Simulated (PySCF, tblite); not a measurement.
# CH₂BrF: bond homolysis

Wanted: bond homolysis for CH₂BrF (`FCBr`).

Computed with tblite 0.8.0 and PySCF 2.14.0 and routines of our own; the level stands in each step. Atoms count from 0.

### Step 1. The system as given

5 atoms, charge 0, multiplicity 1; geometry from: start built from the parent or by distance geometry.

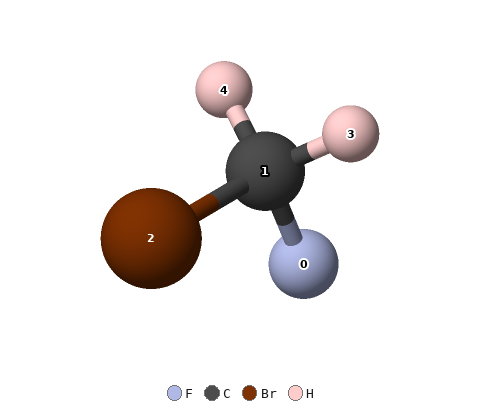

The starting geometry (fluorine light blue, carbon dark grey, bromine brown, hydrogen pink).

### Step 2. Optimising the geometry with GFN2-xTB

The job: settings as JSON, then the geometry in Å.

```
{"job": {"kind": "relax", "xc": "GFN2-xTB", "basis": "xTB"}, "charge": 0, "multiplicity": 1}
F     -0.747100     1.149000    -0.131500
C     -0.139400    -0.047200    -0.030200
Br     1.802900     0.159100    -0.037900
H     -0.418600    -0.490000     0.951400
H     -0.480600    -0.765200    -0.786200
```

Run with:

```sh
$ OMP_NUM_THREADS=1 python redox_run.py task.json out
```

The driver reads the jobs from task.json and runs them one after another.

The program printed:

```text
step      E/eV     max force
  0    -325.43914    1.145
  1    -325.46172    0.535
  2    -325.47733    0.551
  3    -325.48715    0.432
  4    -325.49120    0.140
  5    -325.49184    0.071
  6    -325.49212    0.047
  7    -325.49234    0.062
  8    -325.49254    0.048
  9    -325.49262    0.022
 10    -325.49264    0.014
 11    -325.49265    0.009
```

Relaxation path:

```csv
step,energy from step 0 (eV),largest force (eV/Å)
0,0.0000,1.1447
1,-0.0226,0.5347
2,-0.0382,0.5506
3,-0.0480,0.4321
4,-0.0521,0.1396
5,-0.0527,0.0710
6,-0.0530,0.0473
7,-0.0532,0.0624
8,-0.0534,0.0477
9,-0.0535,0.0219
10,-0.0535,0.0143
11,-0.0535,0.0088
```

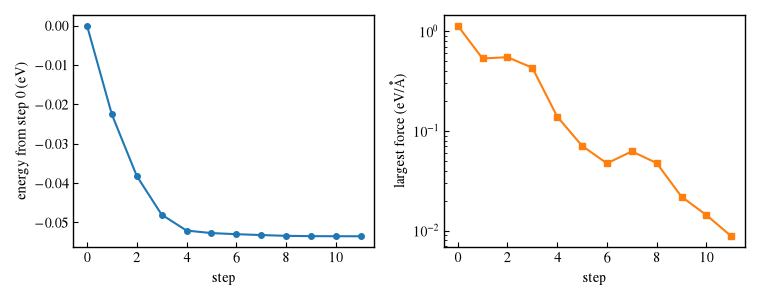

Energy and largest force along the relaxation.

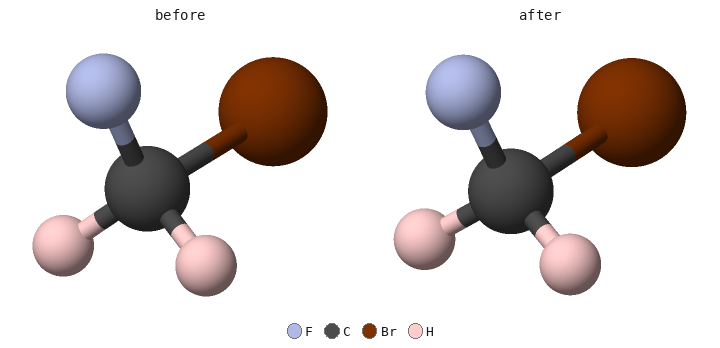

Before and after, at one scale.

Distances of close pairs at the start and the end, largest changes first:

```csv
bond,before (Å),after (Å),change (Å)
C1–H3,1.112,1.093,-0.020
C1–Br2,1.953,1.947,-0.007
C1–H4,1.097,1.093,-0.004
F0–C1,1.346,1.344,-0.002
```

The final coordinates are the input of the step that follows.

### Step 3. Infrared spectrum with GFN2-xTB

The job: settings as JSON, then the geometry in Å.

```
{"job": {"kind": "ir", "xc": "GFN2-xTB", "basis": "xTB"}, "charge": 0, "multiplicity": 1}
F     -0.750404     1.125595    -0.148456
C     -0.151422    -0.067189     0.005112
Br     1.782738     0.144601    -0.056404
H     -0.416696    -0.475081     0.983492
H     -0.446971    -0.722222    -0.818115
```

The program printed:

```text
mode    cm-1     km/mol
  1     286.5     18.10
  2     582.6      1.49
  3     903.4      2.29
  4    1071.9    155.57
  5    1186.1      3.76
  6    1246.0     79.53
  7    1395.0      0.08
  8    2961.3      7.84
  9    2970.6      1.19
ZPE 75.384  H(298)-E 87.210  G(298)-E 4.531 kJ/mol  S 277.31 J/(mol K)
```

The strongest bands and the atoms that carry them (share of the mass-weighted mode):

```csv
cm⁻¹,km/mol,atoms
286,18.1,"F0 65 %, Br2 23 %, C1 11 %"
583,1.5,C1 77 %
903,2.3,"H3 37 %, H4 37 %, C1 24 %"
1072,155.6,"C1 54 %, F0 42 %"
1186,3.8,"H3 46 %, H4 46 %"
1246,79.5,"H4 44 %, H3 44 %, C1 10 %"
2961,7.8,"H4 52 %, H3 44 %"
2971,1.2,"H3 49 %, H4 41 %"
```

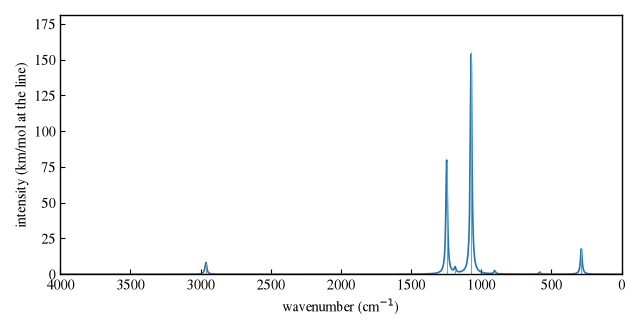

The infrared spectrum from these modes, unscaled. Lines are broadened to a width of 14 cm⁻¹ (Lorentzian).

### Step 4. Geometry optimisation at PBE0-D3(BJ)/def2-SVP

The job: settings as JSON, then the geometry in Å.

```
{"job": {"xc": "PBE0", "basis": "def2-SVP", "d3": "d3bj", "grid": 1, "kind": "geom"}, "charge": 0, "multiplicity": 1}
F     -0.750404     1.125595    -0.148456
C     -0.151422    -0.067189     0.005112
Br     1.782738     0.144601    -0.056404
H     -0.416696    -0.475081     0.983492
H     -0.446971    -0.722222    -0.818115
```

The program printed:

```text
step   0  E = -2712.43584659  max force = 0.009560
step   1  E = -2712.43301403  max force = 0.013865
step   2  E = -2712.43529299  max force = 0.006128
step   3  E = -2712.43605497  max force = 0.004792
step   4  E = -2712.43600440  max force = 0.004518
step   5  E = -2712.43618334  max force = 0.000804
step   6  E = -2712.43619145  max force = 0.000229
optimisation converged
```

It took 11 s on 1 thread of Arm Neoverse V1, shared host.

Relaxation path: (the energy doesn't fall at every step)

```csv
step,energy from step 0 (eV),largest force component (eV/Å)
0,0.0000,0.4916
1,0.0771,0.7130
2,0.0151,0.3151
3,-0.0057,0.2464
4,-0.0043,0.2323
5,-0.0092,0.0413
6,-0.0094,0.0118
```

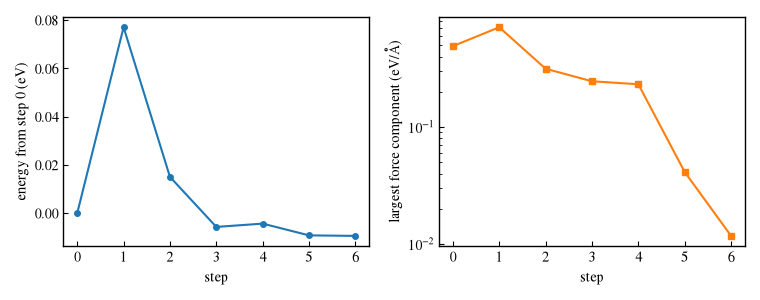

Energy and force, step by step.

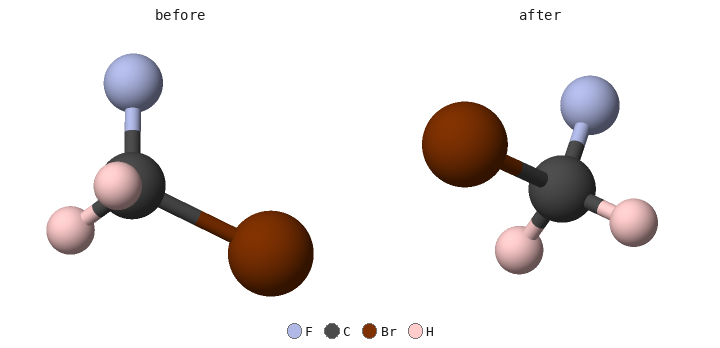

The geometry before (left) and after (right).

Distances of close pairs at the start and the end, largest changes first:

```csv
bond,before (Å),after (Å),change (Å)
C1–Br2,1.947,1.938,-0.009
C1–H3,1.093,1.099,+0.006
C1–H4,1.093,1.099,+0.006
F0–C1,1.344,1.342,-0.002
```

The next job starts from the end point, and lists it.

```csv
at the end point,value
point group (found at 0.08 Å tolerance),Cs
"rotational constants (GHz, main isotopes)","41.032, 3.746, 3.513"
dipole moment (D),1.77
```

### Step 5. Harmonic vibrations (CH2BrF): PBE0-D3(BJ)/def2-SVP

The job: settings as JSON, then the geometry in Å.

```
{"job": {"xc": "PBE0", "basis": "def2-SVP", "d3": "d3bj", "grid": 2, "kind": "hessian"}, "charge": 0, "multiplicity": 1}
F     -0.019713     1.268969    -0.543910
C      0.143505     0.013064    -0.100025
Br    -1.320120    -0.519799     1.052774
H      0.150940    -0.691973    -0.942851
H      1.059117    -0.063703     0.502263
```

The program printed:

```text
coarse grid: 22760 points
cycle   1  E = -2712.3911963414  dE = -8.502e-01  |g| = 4.879e-01  |ddm| = 2.139e+00
cycle   2  E = -2712.3419593432  dE =  4.924e-02  |g| = 7.205e-01  |ddm| = 8.286e-01
cycle   3  E = -2712.4360527425  dE = -9.409e-02  |g| = 2.816e-02  |ddm| = 4.906e-01
cycle   4  E = -2712.4361866966  dE = -1.340e-04  |g| = 4.036e-03  |ddm| = 2.658e-02
cycle   5  E = -2712.4361895672  dE = -2.871e-06  |g| = 2.962e-03  |ddm| = 9.421e-03
final grid: 46632 points
cycle   6  E = -2712.4361905537  dE =  1.226e-06  |g| = 3.840e-03  |ddm| = 7.050e-03
cycle   7  E = -2712.4361880785  dE =  2.475e-06  |g| = 5.069e-03  |ddm| = 8.877e-03
cycle   8  E = -2712.4361936574  dE = -5.579e-06  |g| = 1.993e-04  |ddm| = 4.999e-03
cycle   9  E = -2712.4361936650  dE = -7.583e-09  |g| = 2.836e-05  |ddm| = 1.767e-04
cycle  10  E = -2712.4361936652  dE = -1.846e-10  |g| = 7.399e-06  |ddm| = 2.639e-05
cycle  11  E = -2712.4361936652  dE = -1.819e-12  |g| = 5.609e-07  |ddm| = 5.986e-06
converged SCF energy = -2712.4361936652

mode    cm-1
  1     318.4
  2     657.1
  3     941.0
  4    1163.5
  5    1255.0
  6    1334.2
  7    1489.2
  8    3104.7
  9    3196.1
ZPE 80.504  H(298)-E 92.055  G(298)-E 9.845 kJ/mol  S 275.73 J/(mol K)
```

It took 27 s on 1 thread of Arm Neoverse V1, shared host; peak memory 0.83 GiB.

Zero-point energy 80.50 kJ/mol (xTB gave 75.38).

### Step 6. Single point (CH₂BrF): M06-2X/def2-TZVP

Geometry: PBE0-D3(BJ)/def2-SVP.

The job: settings as JSON, then the geometry in Å.

```
{"job": {"kind": "sp", "xc": "M06-2X", "basis": "def2-TZVP", "grid": 3}, "charge": 0, "multiplicity": 1}
F     -0.019713     1.268969    -0.543910
C      0.143505     0.013064    -0.100025
Br    -1.320120    -0.519799     1.052774
H      0.150940    -0.691973    -0.942851
H      1.059117    -0.063703     0.502263
```

The program printed:

```text
coarse grid: 22760 points
cycle   1  E = -2713.2838204049  dE = -8.008e-01  |g| = 5.253e-01  |ddm| = 1.690e+00
cycle   2  E = -2713.2669760874  dE =  1.684e-02  |g| = 6.410e-01  |ddm| = 6.008e-01
cycle   3  E = -2713.3385084591  dE = -7.153e-02  |g| = 4.436e-02  |ddm| = 2.999e-01
cycle   4  E = -2713.3387032257  dE = -1.948e-04  |g| = 1.438e-02  |ddm| = 2.755e-02
cycle   5  E = -2713.3387311009  dE = -2.788e-05  |g| = 4.758e-03  |ddm| = 1.099e-02
cycle   6  E = -2713.3387360175  dE = -4.917e-06  |g| = 1.360e-03  |ddm| = 3.757e-03
final grid: 68424 points
cycle   7  E = -2713.3391818014  dE = -3.927e-06  |g| = 2.256e-03  |ddm| = 6.083e-03
cycle   8  E = -2713.3391817336  dE =  6.783e-08  |g| = 2.375e-03  |ddm| = 2.760e-03
cycle   9  E = -2713.3391827488  dE = -1.015e-06  |g| = 9.950e-05  |ddm| = 1.466e-03
cycle  10  E = -2713.3391827530  dE = -4.201e-09  |g| = 4.260e-05  |ddm| = 1.397e-04
converged SCF energy = -2713.3391827530
```

Wall time 6.9 s (1 thread of Arm Neoverse V1, shared host); peak memory 0.54 GiB.

### Step 7. Harmonic vibrations (CH2Br radical): PBE0-D3(BJ)/def2-SVP

The job: settings as JSON, then the geometry in Å.

```
{"job": {"xc": "PBE0", "basis": "def2-SVP", "d3": "d3bj", "grid": 2, "kind": "hessian"}, "charge": 0, "multiplicity": 2}
C      0.176818    -0.274580    -0.001072
Br    -1.353819    -0.425914     1.010901
H      0.143055    -0.620795    -1.033636
H      1.086026     0.066685     0.492735
```

The program printed:

```text
coarse grid: 17456 points
cycle   1  E = -2612.7039922211  dE = -1.029e+00  |g| = 8.885e-02  |ddm| = 1.435e+00
cycle   2  E = -2612.7086450751  dE = -4.653e-03  |g| = 3.629e-02  |ddm| = 1.235e-01
cycle   3  E = -2612.7091802824  dE = -5.352e-04  |g| = 1.155e-02  |ddm| = 3.407e-02
cycle   4  E = -2612.7092945006  dE = -1.142e-04  |g| = 3.749e-03  |ddm| = 1.946e-02
cycle   5  E = -2612.7093087246  dE = -1.422e-05  |g| = 1.319e-03  |ddm| = 8.240e-03
cycle   6  E = -2612.7093106358  dE = -1.911e-06  |g| = 3.992e-04  |ddm| = 2.862e-03
final grid: 35032 points
cycle   7  E = -2612.7092986388  dE = -6.946e-08  |g| = 3.844e-04  |ddm| = 8.187e-04
cycle   8  E = -2612.7092985876  dE =  5.123e-08  |g| = 5.075e-04  |ddm| = 8.448e-04
cycle   9  E = -2612.7092987299  dE = -1.423e-07  |g| = 4.597e-05  |ddm| = 5.079e-04
cycle  10  E = -2612.7092987319  dE = -2.074e-09  |g| = 1.855e-05  |ddm| = 7.734e-05
cycle  11  E = -2612.7092987325  dE = -5.994e-10  |g| = 1.751e-06  |ddm| = 6.022e-05
cycle  12  E = -2612.7092987325  dE =  5.457e-12  |g| = 6.477e-07  |ddm| = 2.622e-06
converged SCF energy = -2612.7092987325

mode    cm-1
  1     217.1
  2     734.9
  3     922.3
  4    1366.4
  5    3187.5
  6    3352.4
ZPE 58.501  H(298)-E 70.234  G(298)-E -8.465 kJ/mol  S 263.96 J/(mol K)
```

Run time: 22 s. Hardware: 1 thread of Arm Neoverse V1, shared host; peak memory 0.8 GiB.

Zero-point energy 58.50 kJ/mol (xTB gave 56.52).

### Step 8. Relaxing the molecule with GFN2-xTB

This step treats CHBrF radical, labelled `F[CH]Br` (the label fixes atoms and charge, not where charge and spin sit).

The job: settings as JSON, then the geometry in Å.

```
{"job": {"kind": "relax", "xc": "GFN2-xTB", "basis": "xTB"}, "charge": 0, "multiplicity": 2}
F     -0.003500     1.262900    -0.549200
C      0.132800     0.021700    -0.123000
Br    -1.302700    -0.527400     1.056000
H      1.056600    -0.049100     0.481700
```

The program printed:

```text
step      E/eV     max force
  0    -309.43251    1.820
  1    -309.48750    1.240
  2    -309.55416    0.732
  3    -309.56997    0.516
  4    -309.58777    0.350
  5    -309.59194    0.208
  6    -309.59265    0.054
  7    -309.59277    0.043
  8    -309.59294    0.049
  9    -309.59303    0.038
 10    -309.59305    0.011
 11    -309.59306    0.006
```

Relaxation path:

```csv
step,energy from step 0 (eV),largest force (eV/Å)
0,0.0000,1.8197
1,-0.0550,1.2400
2,-0.1217,0.7319
3,-0.1375,0.5164
4,-0.1553,0.3503
5,-0.1594,0.2082
6,-0.1601,0.0544
7,-0.1603,0.0433
8,-0.1604,0.0495
9,-0.1605,0.0375
10,-0.1605,0.0108
11,-0.1606,0.0061
```

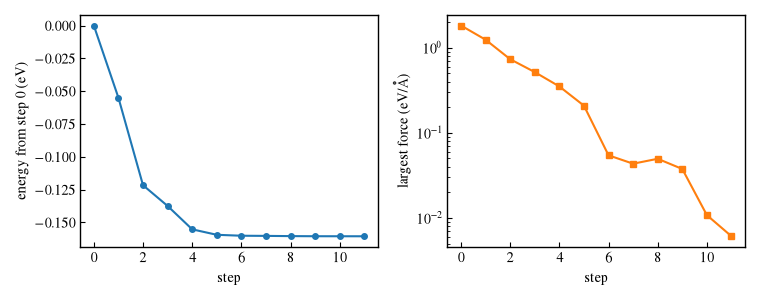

Energy and force, step by step.

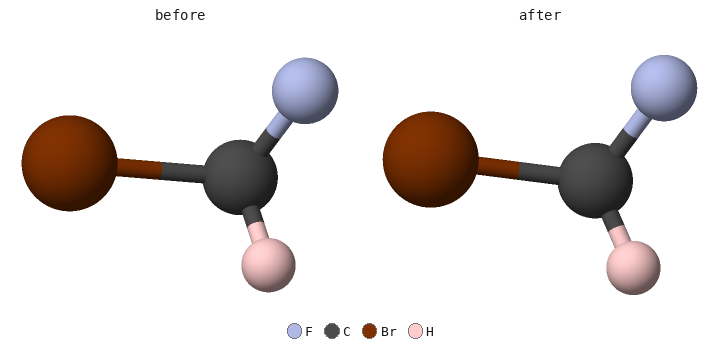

The geometry before (left) and after (right).

Distances of close pairs at the start and the end, largest changes first:

```csv
bond,before (Å),after (Å),change (Å)
C1–Br2,1.937,1.851,-0.086
C1–H3,1.106,1.079,-0.027
F0–C1,1.319,1.332,+0.013
```

The final coordinates are the input of the step that follows.

[end of part 1 of 3]
